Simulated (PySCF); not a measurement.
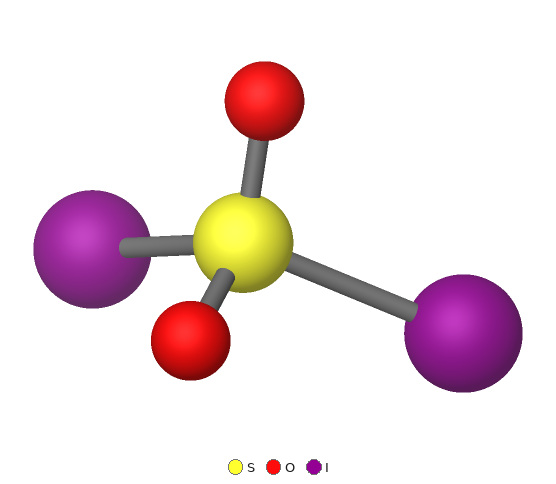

A ball-and-stick model of a molecule.

Computed geometry: PBE0/def2-SVP with core potentials optimisation.

Which formula does it have?

Answer. SI₂O₂, 5 atoms: 1 sulfur, 2 iodine and 2 oxygen.

Write the SMILES.

Answer. O=S(=O)(I)I

How many bonds of each kind are drawn?

Answer. 2 O–S, 2 I–S.

What is the point group of this geometry?

Answer. C2v.

The parts below concern this one geometry. Atoms keep their numbers from picture to picture.

### Shape

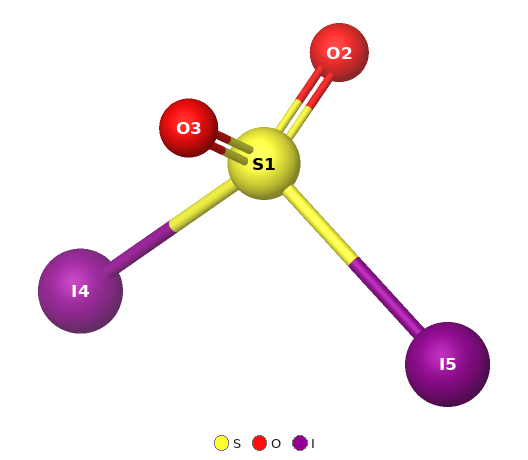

Numbered structure.

Describe the coordination of atom 1.

Answer. S1 has 4 neighbours (O2 at 1.45, O3 at 1.45, I4 at 2.50, I5 at 2.50 Å); the arrangement is tetrahedral.

### Electronic properties

Method: RKS-based PBE0, S def2-SVP, O def2-SVP, I def2-SVP with ECP28; scalar-relativistic core potentials; density fitting (PySCF 2.14.0).

Give the ideal-gas entropy at 298 K (rigid rotor, harmonic) at this level.

Answer. 359.7 J/(mol K).

Give the mean static polarisability at this level.

Answer. 83.9 bohr³.

Estimate the HOMO energy (Kohn–Sham orbital).

Answer. −8.15 eV.

Estimate the HOMO–LUMO gap.

Answer. 3.47 eV.

### Vibrations

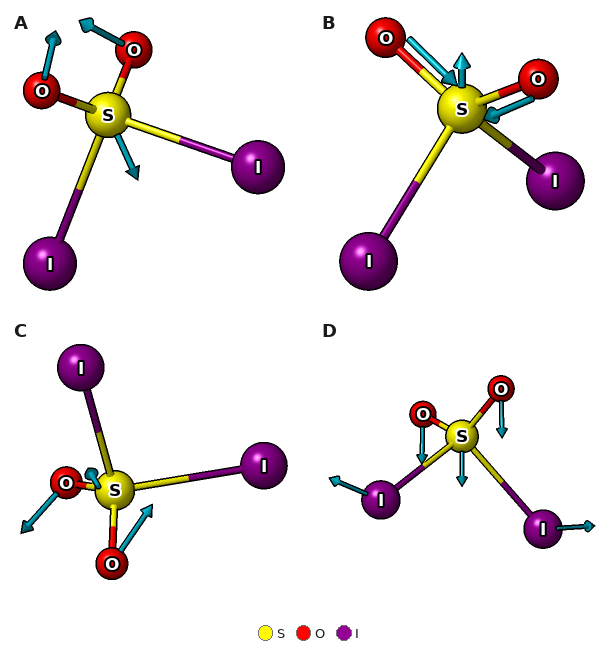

4 normal modes of one molecule or complex, as arrows. Harmonic vibrations computed with RKS-based PBE0, S def2-SVP, O def2-SVP, I def2-SVP with ECP28; scalar-relativistic core potentials; density fitting (PySCF 2.14.0) at a stationary point of the same level.

Match the panels to the wavenumbers 82 cm⁻¹, 237 cm⁻¹, 508 cm⁻¹, 1179 cm⁻¹.

Answer. A: 508 cm⁻¹
B: 1179 cm⁻¹, in-phase stretching of 2 O–S bonds
C: 237 cm⁻¹, I–S–O bending
D: 82 cm⁻¹, I–S–I bending

### Charges

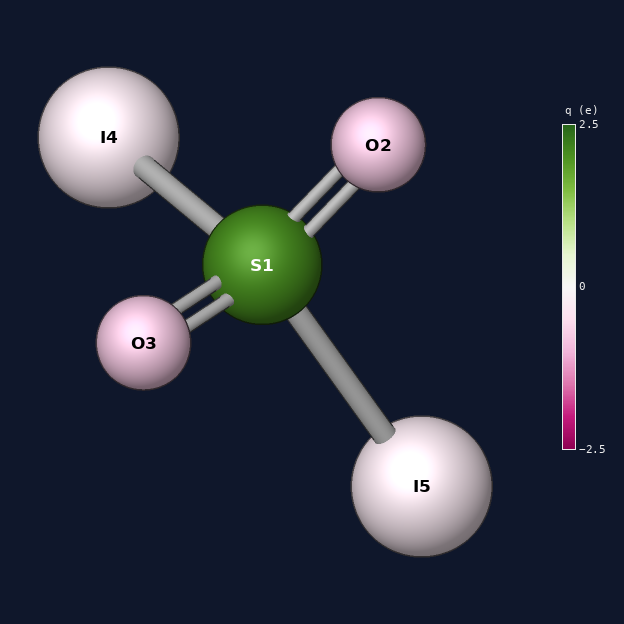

Atoms are coloured by their atomic polar tensor charges. Level of theory: RKS-based PBE0, S def2-SVP, O def2-SVP, I def2-SVP with ECP28; scalar-relativistic core potentials; density fitting (PySCF 2.14.0).

Give the atomic polar tensor charges atom by atom.

| atom | value (e) |
| --- | --- |
| S1 | 2.06 |
| O2 | −0.75 |
| O3 | −0.75 |
| I4 | −0.28 |
| I5 | −0.28 |

### Dipole moment

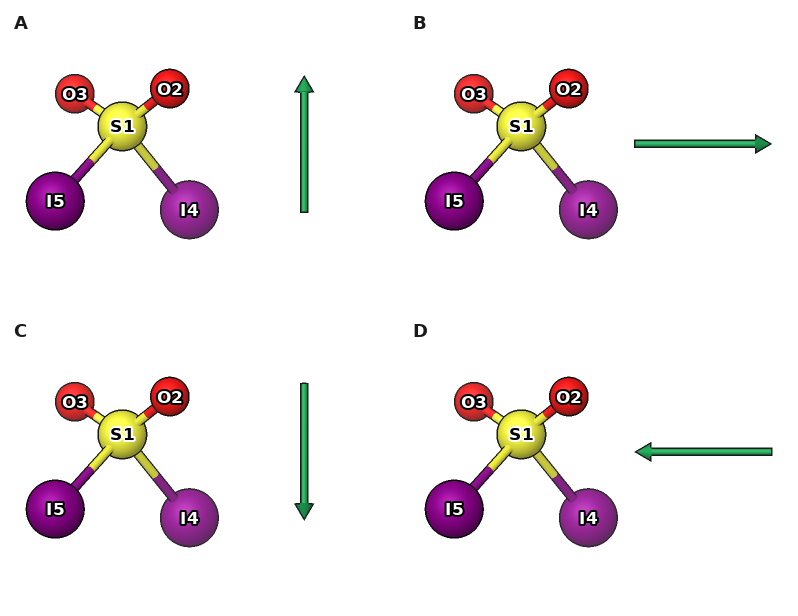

The same molecule four times, each with an arrow. Method: RKS-based PBE0, S def2-SVP, O def2-SVP, I def2-SVP with ECP28; scalar-relativistic core potentials; density fitting (PySCF 2.14.0).

Which arrow points along the dipole moment, from the negative to the positive end?

Answer. C. The dipole moment is 2.32 D; it points from the side of O2, O3 to the side of I4, I5 (the outermost atoms at the two ends).

Cost: the PySCF run behind this (5 atoms in its input) took 99 s on 2 threads of Arm Neoverse N1. The host was shared, so the time is rough.
